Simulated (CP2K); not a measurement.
**C2F2 (SMILES FC#CF) at PBE0/TZV2P-MOLOPT-PBE0-GTH (core potential)**

Aim: the vertical ionisation energy of C2F2 at PBE0/TZV2P-MOLOPT-PBE0-GTH (core potential), from 2 runs. 

Program for the calculation: CP2K 2026.2.

2 further runs of the same task are left out: 2 set aside as unsound or not needed.

## 1. The molecule

C2F2: 4 atoms, total charge 0, spin state singlet. SMILES: `FC#CF`. The coordinates come from a PBE0-D4/def2-TZVP relaxation.

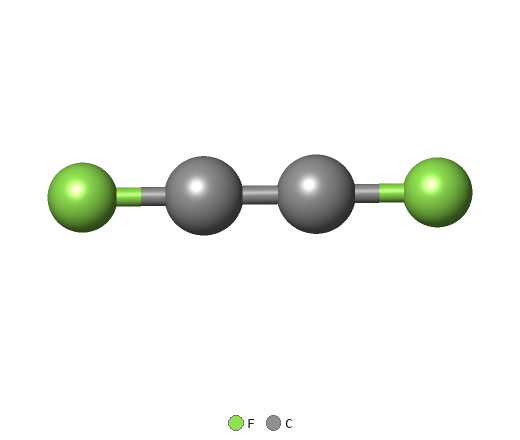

Viewed from a chosen angle; fluorine green, carbon grey.

## 2. The energy at PBE0/TZV2P-MOLOPT-PBE0-GTH (core potential)

Contents of molecule.xyz:

```xyz
4

F     -0.136400     0.128000     1.852800
C     -0.033700     0.030200     0.583200
C      0.061400    -0.060400    -0.593400
F      0.164100    -0.158200    -1.863000
```

Contents of molecule.inp:

```
&GLOBAL
 PROJECT_NAME molecule
 RUN_TYPE ENERGY
 PRINT_LEVEL MEDIUM
&END GLOBAL

&FORCE_EVAL
 METHOD QUICKSTEP
 &DFT
  BASIS_SET_FILE_NAME BASIS_MOLOPT_UZH
  BASIS_SET_FILE_NAME BASIS_ADMM_UZH
  POTENTIAL_FILE_NAME POTENTIAL_UZH
  # Quickstep
  &QS
   METHOD GPW
   EPS_DEFAULT 1.0E-10
  &END QS
  # plane-wave cutoff in Ry
  &MGRID
   CUTOFF 400
   REL_CUTOFF 50
   NGRIDS 4
  &END MGRID
  &POISSON
   PERIODIC NONE
   POISSON_SOLVER MULTIPOLE
  &END POISSON
  &SCF
   SCF_GUESS ATOMIC
   EPS_SCF 1.0E-06
   MAX_SCF 150
   ADDED_MOS 10
   &DIAGONALIZATION
    ALGORITHM STANDARD
   &END DIAGONALIZATION
   &MIXING
    METHOD DIRECT_P_MIXING
    ALPHA 0.4
   &END MIXING
  &END SCF
  # exchange and correlation
  &XC
   &XC_FUNCTIONAL
    &PBE
     SCALE_X 0.75
     SCALE_C 1.0
    &END PBE
   &END XC_FUNCTIONAL
   # exact exchange
   &HF
    FRACTION 0.25
    &SCREENING
     EPS_SCHWARZ 1.0E-09
    &END SCREENING
    &MEMORY
     MAX_MEMORY 1050
    &END MEMORY
   &END HF
  &END XC
  &AUXILIARY_DENSITY_MATRIX_METHOD
   ADMM_TYPE ADMMS
   EXCH_CORRECTION_FUNC PBEX
  &END AUXILIARY_DENSITY_MATRIX_METHOD
  &PRINT
   &MOMENTS
    PERIODIC F
    REFERENCE COM
    MAX_MOMENT 1
   &END MOMENTS
   &MO ON
    ENERGIES T
    OCCUPATION_NUMBERS T
    NDIGITS 6
    &EACH
     QS_SCF 0
    &END EACH
    ADD_LAST NUMERIC
   &END MO
   &HIRSHFELD OFF
   &END HIRSHFELD
  &END PRINT
 &END DFT
 # atoms, cell and kinds
 &SUBSYS
  &CELL
   ABC 7.3 7.3 10.7
   PERIODIC NONE
  &END CELL
  &TOPOLOGY
   COORD_FILE_NAME molecule.xyz
   COORD_FILE_FORMAT XYZ
   &CENTER_COORDINATES
   &END CENTER_COORDINATES
  &END TOPOLOGY
  &KIND F
   BASIS_SET ORB TZV2P-MOLOPT-PBE0-GTH-q7
   BASIS_SET AUX_FIT admm-tzp-q7
   POTENTIAL GTH-PBE0-q7
  &END KIND
  &KIND C
   BASIS_SET ORB TZV2P-MOLOPT-PBE0-GTH-q4
   BASIS_SET AUX_FIT admm-tzp-q4
   POTENTIAL GTH-PBE0-q4
  &END KIND
 &END SUBSYS
&END FORCE_EVAL
```

Launch:

```
$ OMP_NUM_THREADS=1 cp2k.psmp molecule.inp > molecule.out
```

The program printed:

```text
CP2K| version string:                                       CP2K version 2026.2
[...]
 GLOBAL| Method name                                                        CP2K
[...]
 GLOBAL| Run type                                                         ENERGY
[...]
 DFT| Spin restricted Kohn-Sham (RKS) calculation                            RKS
 DFT| Multiplicity                                                             1
[...]
 DFT| Charge                                                                   0
[...]
 FUNCTIONAL| PBE:
 QS| Method:                                                                 GPW
[...]
 QS| Density cutoff [a.u.]:                                                200.0
[...]
 QS| Relative density cutoff [a.u.]:                                        25.0
[...]
                             - Atoms:                                          4
[...]
                             - Spherical basis functions:                    116
[...]
 Number of electrons:                                                         22
[...]
     1 P_Mix/Diag. 0.40E+00    2.7     1.14959837       -58.1075914826 -5.81E+01
[...]
    14 DIIS/Diag.  0.34E-05    1.5     0.00000088       -59.6087433363 -2.07E-10
  *** SCF run converged in    14 steps ***
[...]
  Overlap energy of the core charge distribution:               0.00002368277013
  Self energy of the core charge distribution:               -157.72780228009097
  Core Hamiltonian energy:                                     44.56529154831969
  Hartree energy:                                              66.19541897620587
  Exchange-correlation energy:                                 -9.71990114561502
  Hartree-Fock Exchange energy:                                -2.92177411788486
  Total energy:                                               -59.60874333629517
[...]
                     Mulliken Population Analysis
 #  Atom  Element  Kind  Atomic population                           Net charge
       1     F        1          7.186232                             -0.186232
       2     C        2          3.813768                              0.186232
       3     C        2          3.813769                              0.186231
       4     F        1          7.186231                             -0.186231
 # Total charge                             22.000000                 -0.000000
[...]
  Dipole moment [Debye]
    X=  0.5917044E-07 Y=  0.4818770E-07 Z= -0.2415364E-06  Total=      0.0000003
 ENERGY| Total FORCE_EVAL ( QS ) energy [hartree]            -59.608743336295170
[...]
```

It took 24 s on 1 thread of Arm Neoverse V1, shared host; peak memory 0.61 GiB.

## 3. The doublet cation, same level

molecule.xyz is that of step 2.

Contents of calc.inp:

```
&GLOBAL
 PROJECT calc
 RUN_TYPE ENERGY
 PRINT_LEVEL MEDIUM
&END GLOBAL

&FORCE_EVAL
 METHOD QUICKSTEP
 &DFT
  BASIS_SET_FILE_NAME BASIS_MOLOPT_UZH
  BASIS_SET_FILE_NAME BASIS_ADMM_UZH
  POTENTIAL_FILE_NAME POTENTIAL_UZH
  CHARGE 1
  MULTIPLICITY 2
  UNRESTRICTED_KOHN_SHAM T
  &QS
   METHOD GPW
   EPS_DEFAULT 1.0E-10
  &END QS
  &MGRID
   CUTOFF 400
   REL_CUTOFF 50
   NGRIDS 4
  &END MGRID
  ! isolated system
  &POISSON
   PERIODIC NONE
   POISSON_SOLVER MULTIPOLE
  &END POISSON
  ! self-consistent field
  &SCF
   SCF_GUESS ATOMIC
   EPS_SCF 1.0E-06
   MAX_SCF 40
   &OT ON
    MINIMIZER CG
    PRECONDITIONER FULL_ALL
   &END OT
   &OUTER_SCF
    EPS_SCF 1.0E-06
    MAX_SCF 8
   &END OUTER_SCF
  &END SCF
  &XC
   &XC_FUNCTIONAL
    &PBE
     SCALE_X 0.75
     SCALE_C 1.0
    &END PBE
   &END XC_FUNCTIONAL
   &HF
    FRACTION 0.25
    &SCREENING
     EPS_SCHWARZ 1.0E-09
     SCREEN_ON_INITIAL_P F
    &END SCREENING
    &INTERACTION_POTENTIAL
     POTENTIAL_TYPE COULOMB
    &END INTERACTION_POTENTIAL
    &MEMORY
     MAX_MEMORY 1050
    &END MEMORY
   &END HF
  &END XC
  &AUXILIARY_DENSITY_MATRIX_METHOD
   ADMM_TYPE ADMMS
   EXCH_CORRECTION_FUNC PBEX
  &END AUXILIARY_DENSITY_MATRIX_METHOD
  ! extra output
  &PRINT
   &MOMENTS
    PERIODIC F
    REFERENCE COM
    MAX_MOMENT 1
   &END MOMENTS
   &MO_CUBES
    NLUMO 5
    NHOMO -1
    WRITE_CUBE F
   &END MO_CUBES
   &HIRSHFELD OFF
   &END HIRSHFELD
  &END PRINT
 &END DFT
 ! structure
 &SUBSYS
  &CELL
   ABC [angstrom] 7.3 7.3 10.7
   PERIODIC NONE
  &END CELL
  &TOPOLOGY
   COORD_FILE_NAME molecule.xyz
   COORD_FILE_FORMAT XYZ
   &CENTER_COORDINATES
   &END CENTER_COORDINATES
  &END TOPOLOGY
  &KIND F
   BASIS_SET ORB TZV2P-MOLOPT-PBE0-GTH-q7
   BASIS_SET AUX_FIT admm-tzp-q7
   POTENTIAL GTH-PBE0-q7
  &END KIND
  &KIND C
   BASIS_SET ORB TZV2P-MOLOPT-PBE0-GTH-q4
   BASIS_SET AUX_FIT admm-tzp-q4
   POTENTIAL GTH-PBE0-q4
  &END KIND
 &END SUBSYS
&END FORCE_EVAL
```

Launch:

```
$ OMP_NUM_THREADS=1 cp2k.psmp calc.inp > calc.out
```

The program printed, shortened:

```text
CP2K| version string:                                       CP2K version 2026.2
[...]
 GLOBAL| Method name                                                        CP2K
[...]
 GLOBAL| Run type                                                         ENERGY
[...]
 DFT| Spin unrestricted (spin-polarized) Kohn-Sham calculation               UKS
 DFT| Multiplicity                                                             2
[...]
 DFT| Charge                                                                   1
[...]
 FUNCTIONAL| PBE:
 QS| Method:                                                                 GPW
[...]
 QS| Density cutoff [a.u.]:                                                200.0
[...]
 QS| Relative density cutoff [a.u.]:                                        25.0
[...]
                             - Atoms:                                          4
[...]
                             - Spherical basis functions:                    116
[...]
 Number of electrons:                                                         11
[...]
     1 OT CG       0.15E+00    4.3     0.07705295       -57.3041430240 -5.73E+01
[...]
    16 OT CG       0.32E+00    3.8     0.00000068       -59.2037956232 -5.97E-10
  *** SCF run converged in    16 steps ***
[...]
  Overlap energy of the core charge distribution:               0.00002368277013
  Self energy of the core charge distribution:               -157.72780228009097
  Core Hamiltonian energy:                                     43.90746047307564
  Hartree energy:                                              66.86464856129255
  Exchange-correlation energy:                                 -9.41768922687947
  Hartree-Fock Exchange energy:                                -2.83043683340856
  Total energy:                                               -59.20379562324069
[...]
                     Mulliken Population Analysis
 #  Atom  Element  Kind  Atomic population (alpha,beta) Net charge  Spin moment
       1     F        1         3.539033     3.445906     0.015061     0.093127
       2     C        2         1.960950     1.554114     0.484935     0.406836
       3     C        2         1.960984     1.554073     0.484943     0.406911
[...]
  Dipole moment [Debye]
    X=  0.7364543E-05 Y=  0.5190172E-05 Z= -0.1086973E-04  Total=      0.0000141
[...]
 HOMO - LUMO gap [eV] :    3.237952
 ENERGY| Total FORCE_EVAL ( QS ) energy [hartree]            -59.203795623240687
[...]
```

Wall time 6 min (1 thread of Arm Neoverse V1, shared host); peak memory 0.79 GiB.

## 4. What came out

Level: PBE0/TZV2P-MOLOPT-PBE0-GTH (core potential).

| quantity | value |
| --- | --- |
| singlet C2F2: total energy | -59.60874 Eh |
| singlet C2F2: dipole moment | 0.00 D |
| singlet C2F2: HOMO energy | -8.21 eV |
| singlet C2F2: LUMO energy | 0.72 eV |
| singlet C2F2: HOMO–LUMO gap | 8.93 eV |
| doublet cation: total energy | -59.20380 Eh |
| doublet cation: HOMO energy (highest over α and β) | -17.02 eV |
| doublet cation: LUMO energy (lowest over α and β) | -13.79 eV |
| doublet cation: ⟨S²⟩ | 0.752 |
| vertical ionisation energy (to the doublet cation) | 11.019 eV |

In words: The vertical ionisation energy comes to 11.02 eV (254 kcal/mol). −ε(HOMO) before ionisation, 8.21 eV, is 2.81 eV below this ionisation energy.
